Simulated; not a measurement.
System: Cu(100).

The structure is that after relaxation.

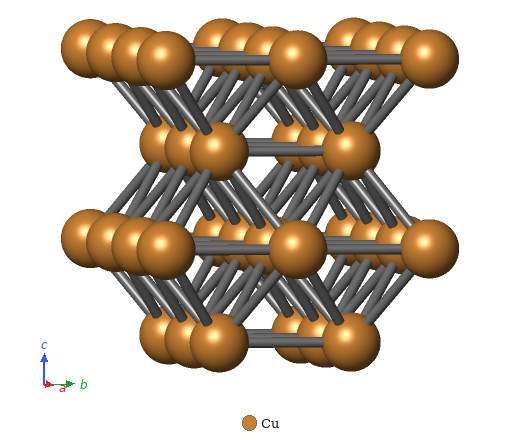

The structure (copper orange). 3×2×1 cells are drawn. Some periodic images of atoms are drawn too.

The cell holds 4 atoms: 4 Cu. Its edges and angles: a = 2.553 Å, b = 2.553 Å, c = 23.415 Å, α = 90.0°, β = 90.0°, γ = 90.0°. Vacuum lies along c.

```xyz
4
Lattice="2.5527 0.0000 0.0000 0.0000 2.5527 0.0000 0.0000 0.0000 23.4150" Properties=species:S:1:pos:R:3
Cu    1.2763    1.2763    9.0000
Cu    0.0000    0.0000   10.8050
Cu    1.2763    1.2763   12.6413
Cu    0.0000    0.0000   14.4180
```

Method: plane-wave DFT, PBE, built-in PAW. Settings: cutoff 420 eV, 12×12×1 k-mesh, smearing width 0.1 eV, metal Cu, face 100, adsorbate I, site hollow, 4 layers, coverage 0. Values taken over the cell's volume include its vacuum.

Running mean over 1.805 Å of the planar mean; the ramp of the sawtooth is left out.

**Question.** What does the calculation give for the electron's electrostatic potential energy less the Fermi level against z?

In the vacuum the potential turns flat, and its height over the Fermi level, 4.58 eV, is the work function of the face beside that plateau.

Electron's electrostatic potential energy less the Fermi level against z:

```csv
z (Å),electron's electrostatic potential energy less the Fermi level (eV)
4,4.58
6,4.54
8,-1.44
10,-8.72
12,-8.55
14,-8.80
16,3.08
18,4.56
20,4.57
```

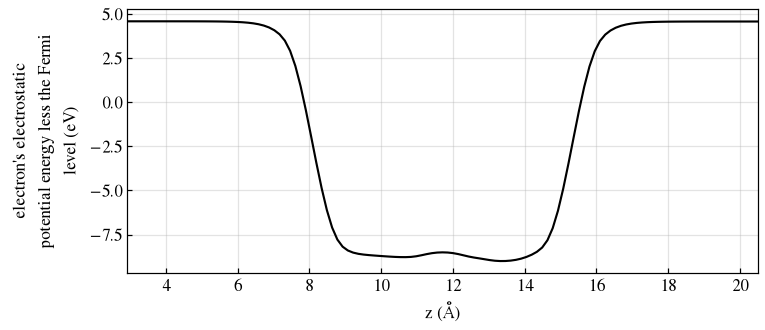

Electron's electrostatic potential energy less the Fermi level against z.

Wall times in the study that this comes from, which may hold more runs than are used here (PBE, cutoff 420 eV), all on 4 threads of Intel Xeon Platinum 8488C (Sapphire Rapids), shared host:

| run | formula | atoms | k-mesh | wall time |
| --- | --- | --- | --- | --- |
| relaxation of atoms | Cu | 4 | 12×12×1 | 15 s |
| relaxation of atoms and DOS | Cu16I | 17 | 6×6×1 | 81 s |

[Logs are printed without paths, hosts, clocks, repeated set-up lines and the standing remarks that a program may print on its own settings, such as how far it seeks lower states.]

[Hosts, paths, dates, database ids (printed as entryN), source tags and the programs' standing remarks are cut or masked in the printed files.]

[Maps of the electrostatic potential energy from the program leave out the sawtooth potential of an applied field or a dipole correction, so their vacuum need not be flat; planar profiles and work functions include it.]
